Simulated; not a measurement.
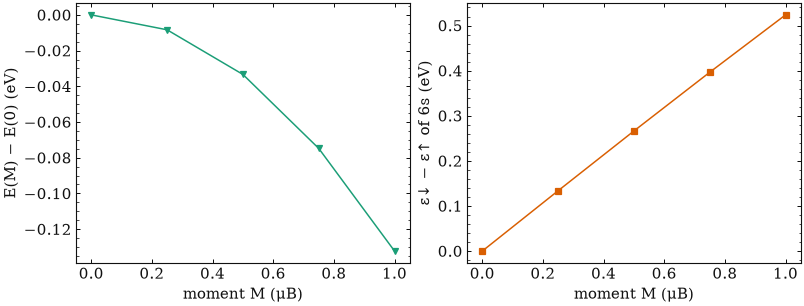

For Au in [Xe] 4f14 5d10 6s1, the spin moment of the 6s shell is fixed at a series of values. Theory: scalar-relativistic Kohn-Sham, BLYP, spin-polarised, spherical densities, finite nucleus (computed with the in-house radial solver). The plot shows the energy and the exchange splitting.

Question: Describe both curves.

Answer: The energy falls with the moment, to −0.132 eV at M = 1 μB, the largest moment run; with one electron or hole in the shell the exact energy would hardly depend on M, so most of the fall is the functional's fractional-spin error. A fit E = −I M²/4 gives an exchange integral I of about 0.53 eV, and the exchange splitting grows nearly in proportion to M, to 0.524 eV (0.52 eV per μB).

Timing: 5 timed runs behind this needed 0.28 to 0.29 s of wall time each (median 0.28 s), on one thread (processor not recorded).
